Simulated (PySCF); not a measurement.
# C4H4CrN4 (+3): ligand-field states

What do calculations give for the ligand-field states of C4H4CrN4 (+3)?

Computed with PySCF 2.14.0 and routines of our own; the level stands in each step. Atoms count from 0.

## Step 1: The starting structure

13 atoms, charge 3, states of the metal's open shell are computed; geometry from: model geometry, bond lengths from ionic radii.

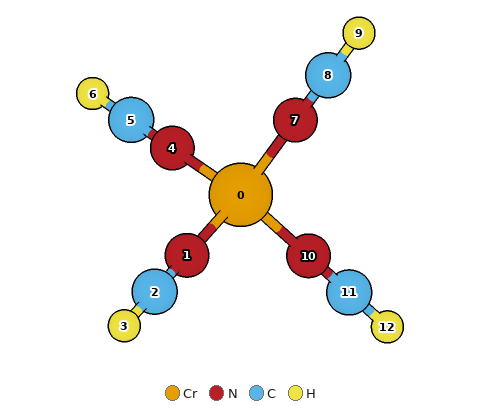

The starting geometry (chromium amber, nitrogen red, carbon blue, hydrogen yellow); sticks join atoms by distance alone.

## Step 2: Ligand-field states: state-averaged CASSCF

What the job is given:

```
{"job": {"kind": "lf", "basis": {"metal": "x2c-TZVPall", "ligand": "x2c-SVPall"}, "nevpt": true}, "charge": 3, "metal": "Cr", "open_shell": "d3"}
Cr     0.000000     0.000000     0.000000
N      1.105626     1.105626     1.105626
C      1.769578     1.769578     1.769579
H      2.393117     2.393117     2.393117
N     -1.105626    -1.105626     1.105626
C     -1.769578    -1.769578     1.769579
H     -2.393117    -2.393117     2.393117
N     -1.105626     1.105626    -1.105626
C     -1.769578     1.769578    -1.769579
H     -2.393117     2.393117    -2.393117
N      1.105626    -1.105626    -1.105626
C      1.769578    -1.769578    -1.769579
H      2.393117    -2.393117    -2.393117
```

Level: state-averaged CASSCF of the metal d shell, SC-NEVPT2 on the averaged canonical orbitals, state-interaction spin-orbit coupling.

On the command line:

```console
OMP_NUM_THREADS=1 python lf_run.py task.json out
```

The driver reads the jobs from task.json and runs them one after another.

The program printed:

```text
basis functions 180, electrons 77, active (3e, 5o)
stage 1: DIIS on the effective Fock matrix, level shift 0.30
cycle   1  E = -1415.2137407859  dE = -1.415e+03  max|g| = 2.192e+00
cycle   2  E = -1416.2807304722  dE = -1.067e+00  max|g| = 1.876e+00
cycle   3  E = -1416.4865537633  dE = -2.058e-01  max|g| = 2.524e+00
cycle   4  E = -1419.7708741126  dE = -3.284e+00  max|g| = 3.227e-01
cycle   5  E = -1419.8705487701  dE = -9.967e-02  max|g| = 8.262e-02
cycle   6  E = -1419.8777665671  dE = -7.218e-03  max|g| = 7.864e-02
cycle   7  E = -1419.8839298012  dE = -6.163e-03  max|g| = 2.673e-02
cycle   8  E = -1419.8845218736  dE = -5.921e-04  max|g| = 3.281e-02
cycle   9  E = -1419.8849199859  dE = -3.981e-04  max|g| = 2.711e-02
cycle  10  E = -1419.8854262642  dE = -5.063e-04  max|g| = 1.789e-02
cycle  11  E = -1419.8855989892  dE = -1.727e-04  max|g| = 9.862e-03
cycle  12  E = -1419.8855903716  dE =  8.618e-06  max|g| = 1.104e-02
cycle  13  E = -1419.8855708826  dE =  1.949e-05  max|g| = 1.231e-02
cycle  14  E = -1419.8855377311  dE =  3.315e-05  max|g| = 1.413e-02
cycle  15  E = -1419.8854860644  dE =  5.167e-05  max|g| = 1.658e-02
cycle  16  E = -1419.8853448388  dE =  1.412e-04  max|g| = 2.140e-02
cycle  17  E = -1419.8849286714  dE =  4.162e-04  max|g| = 3.114e-02
cycle  18  E = -1419.8840296655  dE =  8.990e-04  max|g| = 4.524e-02
cycle  19  E = -1419.8817349987  dE =  2.295e-03  max|g| = 6.871e-02
stage 2: quasi-Newton rotations from the point of smallest gradient
cycle  21  E = -1419.8856978029  dE = -9.881e-05  max|g| = 3.545e-03
cycle  22  E = -1419.8857151814  dE = -1.738e-05  max|g| = 2.107e-03
cycle  23  E = -1419.8857172990  dE = -2.118e-06  max|g| = 2.337e-04
cycle  24  E = -1419.8857173767  dE = -7.771e-08  max|g| = 1.337e-04
cycle  25  E = -1419.8857174039  dE = -2.715e-08  max|g| = 2.220e-05
cycle  26  E = -1419.8857174050  dE = -1.125e-09  max|g| = 5.274e-06
converged average energy = -1419.8857174050

 mult deg   label        CASSCF/cm-1   NEVPT2/cm-1
   4   3   4T1                 0.0           0.0
   2   2   2E              10044.0        6931.7
   4   3   4T2              7615.6        8817.6
   2   3   2T1             16399.3       14873.3
   2   3   2T2             17313.8       15486.9
   4   1   4A2             16103.2       18612.2
   4   3   4T1             21034.2       18994.0
   2   3   2T1             21863.7       19538.8
   2   1   2A1             21855.5       21512.3
   2   3   2T2             25603.9       24533.6
   2   3   2T1             26784.5       26069.7
   2   2   2E              27599.6       26333.5
   2   3   2T2             31686.6       29800.4
   2   3   2T1             32121.6       31858.3
   2   2   2E              33853.0       33396.1
   2   3   2T2             39968.1       35059.6
   2   1   2A2             41164.6       37074.1
   2   3   2T1             41751.9       38343.3
   2   2   2E              61589.8       53425.1
   2   3   2T2             62436.0       54958.4

spin-orbit levels / cm-1
      0.00  x4  4T1 1.00
     23.05  x2  4T1 1.00
    286.67  x4  4T1 1.00
    453.42  x2  4T1 1.00
   7121.29  x4  2E 1.00
   8912.82  x2  4T2 1.00
   8947.93  x4  4T2 1.00
   9056.64  x2  4T2 1.00
   9068.84  x4  4T2 1.00
  14955.50  x2  2T1 1.00
  15088.53  x4  2T1 0.96 2T2 0.04
  15551.45  x2  2T2 1.00
  15776.96  x4  2T2 0.96 2T1 0.04
  18804.75  x4  4A2 0.99
  18910.35  x2  4T1 0.88 2T1 0.12
  18930.78  x4  4T1 0.83 2T1 0.17
  19287.79  x2  4T1 1.00
  19290.13  x4  4T1 1.00
  19672.54  x2  2T1 0.87 4T1 0.12
  19963.13  x4  2T1 0.83 4T1 0.17
```

Wall time 15 s (1 thread of Arm Neoverse V2, shared host); peak memory 0.44 GiB.

From this job:

| quantity | value |
| --- | --- |
| spin-orbit constant ζ | 243 cm⁻¹ |

Powder susceptibility:

| T (K) | χT (cm³ K/mol) | μ(eff) |
| --- | --- | --- |
| 2 | 0.404 | 1.80 |
| 5 | 0.451 | 1.90 |
| 10 | 0.520 | 2.04 |
| 20 | 0.607 | 2.20 |
| 30 | 0.661 | 2.30 |
| 50 | 0.746 | 2.44 |
| 75 | 0.842 | 2.60 |
| 100 | 0.935 | 2.73 |
| 150 | 1.110 | 2.98 |
| 200 | 1.262 | 3.18 |
| 250 | 1.387 | 3.33 |
| 300 | 1.489 | 3.45 |

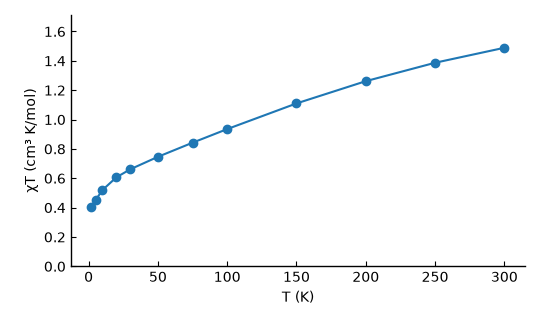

χT against temperature.

## Step 3: Ligand-field states: state-averaged CASSCF (angle to the S4 axis at 45°)

What the job is given:

```
{"job": {"kind": "lf", "basis": {"metal": "x2c-TZVPall", "ligand": "x2c-SVPall"}, "nevpt": true, "reuse": true}, "charge": 3, "metal": "Cr", "open_shell": "d3"}
Cr     0.000000     0.000000     0.000000
N      0.957500     0.957500     1.354109
C      1.532500     1.532500     2.167282
H      2.072500     2.072500     2.930958
N     -0.957500    -0.957500     1.354109
C     -1.532500    -1.532500     2.167282
H     -2.072500    -2.072500     2.930958
N     -0.957500     0.957500    -1.354109
C     -1.532500     1.532500    -2.167282
H     -2.072500     2.072500    -2.930958
N      0.957500    -0.957500    -1.354109
C      1.532500    -1.532500    -2.167282
H      2.072500    -2.072500    -2.930958
```

Method: state-averaged CASSCF of the metal d shell, SC-NEVPT2 on the averaged canonical orbitals, state-interaction spin-orbit coupling.

The program printed:

```text
basis functions 180, electrons 77, active (3e, 5o)
start from the orbitals of the previous structure
stage 1: DIIS on the effective Fock matrix, level shift 0.30
cycle   1  E = -1410.3590182067  dE = -1.410e+03  max|g| = 2.743e+00
cycle   2  E = -1418.8829625315  dE = -8.524e+00  max|g| = 1.063e+00
cycle   3  E = -1419.7194502146  dE = -8.365e-01  max|g| = 3.248e-01
cycle   4  E = -1419.8070567288  dE = -8.761e-02  max|g| = 1.664e-01
cycle   5  E = -1419.8609285377  dE = -5.387e-02  max|g| = 6.167e-02
cycle   6  E = -1419.8615752669  dE = -6.467e-04  max|g| = 1.067e-01
cycle   7  E = -1419.8621275897  dE = -5.523e-04  max|g| = 1.032e-01
cycle   8  E = -1419.8664287250  dE = -4.301e-03  max|g| = 6.406e-02
cycle   9  E = -1419.8705545366  dE = -4.126e-03  max|g| = 5.350e-02
cycle  10  E = -1419.8721661448  dE = -1.612e-03  max|g| = 5.030e-02
cycle  11  E = -1419.8727194643  dE = -5.533e-04  max|g| = 3.915e-02
cycle  12  E = -1419.8727230061  dE = -3.542e-06  max|g| = 3.690e-02
cycle  13  E = -1419.8727393885  dE = -1.638e-05  max|g| = 3.187e-02
cycle  14  E = -1419.8727342447  dE =  5.144e-06  max|g| = 3.370e-02
cycle  15  E = -1419.8725870634  dE =  1.472e-04  max|g| = 3.904e-02
cycle  16  E = -1419.8722693812  dE =  3.177e-04  max|g| = 4.457e-02
cycle  17  E = -1419.8710998366  dE =  1.170e-03  max|g| = 5.334e-02
cycle  18  E = -1419.8675888238  dE =  3.511e-03  max|g| = 8.001e-02
stage 2: quasi-Newton rotations from the point of smallest gradient
cycle  20  E = -1419.8738011579  dE = -1.062e-03  max|g| = 9.670e-03
cycle  21  E = -1419.8739194114  dE = -1.183e-04  max|g| = 3.027e-03
cycle  22  E = -1419.8739325644  dE = -1.315e-05  max|g| = 1.544e-03
cycle  23  E = -1419.8739363999  dE = -3.835e-06  max|g| = 5.610e-04
cycle  24  E = -1419.8739372454  dE = -8.455e-07  max|g| = 3.224e-04
cycle  25  E = -1419.8739374938  dE = -2.484e-07  max|g| = 2.043e-04
cycle  26  E = -1419.8739375447  dE = -5.097e-08  max|g| = 3.434e-05
cycle  27  E = -1419.8739375474  dE = -2.657e-09  max|g| = 7.549e-06
converged average energy = -1419.8739375474

 mult deg   label        CASSCF/cm-1   NEVPT2/cm-1
   4   1   4A2                 0.0           0.0
   4   2   4E               6170.0        7267.7
   4   2   4E               9690.1       11297.7
   2   1   2A1             13648.3       11398.6
   2   1   2B1             15341.6       12822.4
   2   1   2A2             16141.2       14760.7
   2   1   2B2             18802.6       16809.0
   4   1   4B2             15519.4       18147.6
   2   1   2A2             22455.9       19851.1
   2   1   2A1             21788.5       20547.8
   4   2   4E              22560.1       21004.2
   2   2   2E              22440.4       21848.9
   2   2   2E              22921.1       22411.2
   4   1   4B1             19831.9       23154.8
   2   2   2E              26488.3       25851.5
   2   2   2E              28928.3       28276.3
   2   2   2E              29217.0       28872.7
   2   1   2B2             30605.2       29626.0
   4   1   4A2             31070.1       30356.8
   2   2   2E              31321.8       30471.7
   2   1   2B1             31859.6       30998.4
   2   1   2A1             32581.2       32944.5
   2   1   2A2             34195.3       34975.0
   2   2   2E              36366.7       35126.5
   2   1   2B2             36533.4       35360.4
   2   1   2B1             38111.5       37992.9
   2   1   2A1             37790.3       38368.0
   2   1   2A2             38042.2       39131.9
   2   2   2E              43032.3       39339.8
   2   1   2B2             45676.1       42658.2
   2   1   2B1             45730.3       42858.2
   2   2   2E              47977.7       45139.7
   2   1   2A2             48870.1       46338.7
   2   1   2B1             64055.8       57214.2
   2   1   2B2             65719.1       59458.2
   2   2   2E              68334.5       62039.1
   2   1   2A1             69817.3       62685.8

spin-orbit levels / cm-1
      0.00  x2  4A2 1.00
     15.47  x2  4A2 1.00
   7143.30  x2  4E 0.99
   7243.53  x2  4E 1.00
   7322.00  x2  4E 1.00
   7384.62  x2  4E 0.99
  11205.35  x2  4E 0.99
  11275.24  x2  4E 1.00
  11310.00  x2  4E 0.61 2A1 0.39
  11371.13  x2  4E 0.86 2A1 0.14
  11531.79  x2  4E 0.52 2A1 0.47
  12847.63  x2  2B1 0.99
  14785.82  x2  2A2 1.00
  16847.49  x2  2B2 0.99
  18140.32  x2  4B2 0.99
  18167.81  x2  4B2 1.00
  19710.36  x2  2A2 0.86 4E 0.08 2A1 0.06
  20615.79  x2  2A1 0.91 2A2 0.05 4E 0.04
  20950.56  x2  4E 0.98
  21041.06  x2  4E 0.90 2A2 0.08
  21048.67  x2  4E 1.00
  21143.25  x2  4E 1.00
  21833.48  x2  2E 0.96
  21886.00  x2  2E 0.96
  22420.72  x2  2E 0.97
  22469.77  x2  2E 0.95
  23187.09  x2  4B1 0.99
  23209.67  x2  4B1 0.96
  25743.30  x2  2E 0.99
  26018.65  x2  2E 0.99
```

Wall time 12 s (1 thread of Arm Neoverse V2, shared host); peak memory 0.45 GiB.

In short:

| quantity | value |
| --- | --- |
| spin-orbit constant ζ | 244 cm⁻¹ |

Powder susceptibility:

| T (K) | χT (cm³ K/mol) | μ(eff) |
| --- | --- | --- |
| 2 | 1.168 | 3.06 |
| 20 | 1.693 | 3.68 |
| 100 | 1.782 | 3.77 |
| 300 | 1.818 | 3.81 |

## Step 4: Ligand-field states: state-averaged CASSCF (angle to the S4 axis at 50°)

What the job is given:

```
{"job": {"kind": "lf", "basis": {"metal": "x2c-TZVPall", "ligand": "x2c-SVPall"}, "nevpt": true, "reuse": true}, "charge": 3, "metal": "Cr", "open_shell": "d3"}
Cr     0.000000     0.000000     0.000000
N      1.037308     1.037308     1.230938
C      1.660235     1.660235     1.970144
H      2.245244     2.245244     2.664355
N     -1.037308    -1.037308     1.230938
C     -1.660235    -1.660235     1.970144
H     -2.245244    -2.245244     2.664355
N     -1.037308     1.037308    -1.230938
C     -1.660235     1.660235    -1.970144
H     -2.245244     2.245244    -2.664355
N      1.037308    -1.037308    -1.230938
C      1.660235    -1.660235    -1.970144
H      2.245244    -2.245244    -2.664355
```

With the program's defaults for keys left out, this is: state-averaged CASSCF of the metal d shell, SC-NEVPT2 on the averaged canonical orbitals, state-interaction spin-orbit coupling.

The program printed:

```text
basis functions 180, electrons 77, active (3e, 5o)
start from the orbitals of the previous structure
stage 1: DIIS on the effective Fock matrix, level shift 0.30
cycle   1  E = -1415.5302452386  dE = -1.416e+03  max|g| = 1.967e+00
cycle   2  E = -1419.1538253018  dE = -3.624e+00  max|g| = 8.226e-01
cycle   3  E = -1419.6484484971  dE = -4.946e-01  max|g| = 4.988e-01
cycle   4  E = -1419.8274615622  dE = -1.790e-01  max|g| = 1.544e-01
cycle   5  E = -1419.8711391604  dE = -4.368e-02  max|g| = 6.851e-02
cycle   6  E = -1419.8808773533  dE = -9.738e-03  max|g| = 5.057e-02
cycle   7  E = -1419.8821386813  dE = -1.261e-03  max|g| = 2.448e-02
cycle   8  E = -1419.8824295576  dE = -2.909e-04  max|g| = 2.891e-02
cycle   9  E = -1419.8828697441  dE = -4.402e-04  max|g| = 1.839e-02
cycle  10  E = -1419.8830483960  dE = -1.787e-04  max|g| = 1.913e-02
cycle  11  E = -1419.8831056572  dE = -5.726e-05  max|g| = 1.735e-02
cycle  12  E = -1419.8831003623  dE =  5.295e-06  max|g| = 1.563e-02
cycle  13  E = -1419.8830636192  dE =  3.674e-05  max|g| = 1.619e-02
cycle  14  E = -1419.8829906003  dE =  7.302e-05  max|g| = 1.669e-02
cycle  15  E = -1419.8828670334  dE =  1.236e-04  max|g| = 2.052e-02
cycle  16  E = -1419.8825659574  dE =  3.011e-04  max|g| = 2.703e-02
cycle  17  E = -1419.8818689276  dE =  6.970e-04  max|g| = 3.882e-02
cycle  18  E = -1419.8805283171  dE =  1.341e-03  max|g| = 5.882e-02
stage 2: quasi-Newton rotations from the point of smallest gradient
cycle  20  E = -1419.8833325078  dE = -2.321e-04  max|g| = 2.892e-03
cycle  21  E = -1419.8833563981  dE = -2.389e-05  max|g| = 1.885e-03
cycle  22  E = -1419.8833615379  dE = -5.140e-06  max|g| = 5.264e-04
cycle  23  E = -1419.8833620091  dE = -4.712e-07  max|g| = 2.622e-04
cycle  24  E = -1419.8833621402  dE = -1.310e-07  max|g| = 1.452e-04
cycle  25  E = -1419.8833621889  dE = -4.872e-08  max|g| = 5.303e-05
cycle  26  E = -1419.8833621962  dE = -7.276e-09  max|g| = 1.096e-05
cycle  27  E = -1419.8833621965  dE = -3.843e-10  max|g| = 3.201e-06
converged average energy = -1419.8833621965

 mult deg   label        CASSCF/cm-1   NEVPT2/cm-1
   4   1   4A2                 0.0           0.0
   4   2   4E               3295.9        3857.0
   2   1   2A1             11945.3        9264.1
   2   1   2B1             12709.3        9921.1
   4   2   4E               8714.6       10132.0
   4   1   4B2             11933.0       13846.4
   2   1   2A2             16220.6       14775.0
   2   1   2B2             18026.5       16102.4
   2   2   2E              19797.6       18772.5
   2   2   2E              20212.1       19043.7
   2   1   2A2             22268.8       19768.8
   4   2   4E              21847.7       20040.3
   4   1   4B1             18208.8       21110.8
   2   1   2A1             22562.0       21912.5
   2   2   2E              24693.5       23129.6
   4   1   4A2             26202.1       24842.3
   2   2   2E              27276.1       26392.9
   2   2   2E              27960.3       27469.0
   2   1   2B2             28723.1       28037.4
   2   1   2A1             29586.2       29001.4
   2   1   2B1             30704.5       30004.6
   2   2   2E              31718.7       30807.2
   2   1   2A2             30927.7       30938.9
   2   1   2B2             34510.3       32790.0
   2   2   2E              34725.1       33681.5
   2   1   2B1             36049.6       35637.2
   2   1   2A2             35331.9       35905.6
   2   1   2A1             36036.8       36138.5
   2   2   2E              41930.6       37748.1
   2   1   2B2             42531.9       38443.4
   2   1   2B1             43406.0       39807.3
   2   2   2E              44318.1       41086.9
   2   1   2A2             45250.5       42187.2
   2   1   2B1             62485.6       54848.9
   2   1   2B2             64102.5       57225.2
   2   1   2A1             65813.0       58142.4
   2   2   2E              65302.3       58290.5

spin-orbit levels / cm-1
      0.00  x2  4A2 1.00
     19.86  x2  4A2 1.00
   3707.11  x2  4E 1.00
   3829.53  x2  4E 1.00
   3935.04  x2  4E 1.00
   4027.84  x2  4E 1.00
   9289.87  x2  2A1 0.99
   9948.17  x2  2B1 0.96 4E 0.03
  10086.41  x2  4E 0.98
  10134.12  x2  4E 0.98
  10176.92  x2  4E 1.00
  10240.07  x2  4E 0.99
  13855.01  x2  4B2 0.99
  13877.47  x2  4B2 1.00
  14801.29  x2  2A2 1.00
  16141.86  x2  2B2 0.99
  18712.86  x2  2E 0.99
  18869.70  x2  2E 0.87 2E 0.13
  19005.12  x2  2E 0.87 2E 0.13
  19164.10  x2  2E 0.94 2A2 0.03
  19524.73  x2  2A2 0.59 4E 0.36 2E 0.04
  19994.37  x2  4E 0.99
  20082.99  x2  4E 0.99
  20181.36  x2  4E 1.00
  20237.57  x2  4E 0.63 2A2 0.36
  21144.84  x2  4B1 1.00
  21150.74  x2  4B1 0.99
  21955.37  x2  2A1 0.99
  23070.58  x2  2E 0.98
  23235.44  x2  2E 0.97
```

Run time: 12 s. Hardware: 1 thread of Arm Neoverse V2, shared host; peak memory 0.45 GiB.

Key values:

| quantity | value |
| --- | --- |
| spin-orbit constant ζ | 243 cm⁻¹ |

Powder susceptibility:

| T (K) | χT (cm³ K/mol) | μ(eff) |
| --- | --- | --- |
| 2 | 1.104 | 2.97 |
| 20 | 1.607 | 3.58 |
| 100 | 1.741 | 3.73 |
| 300 | 1.793 | 3.79 |

(Continued in part 2 of 3.)
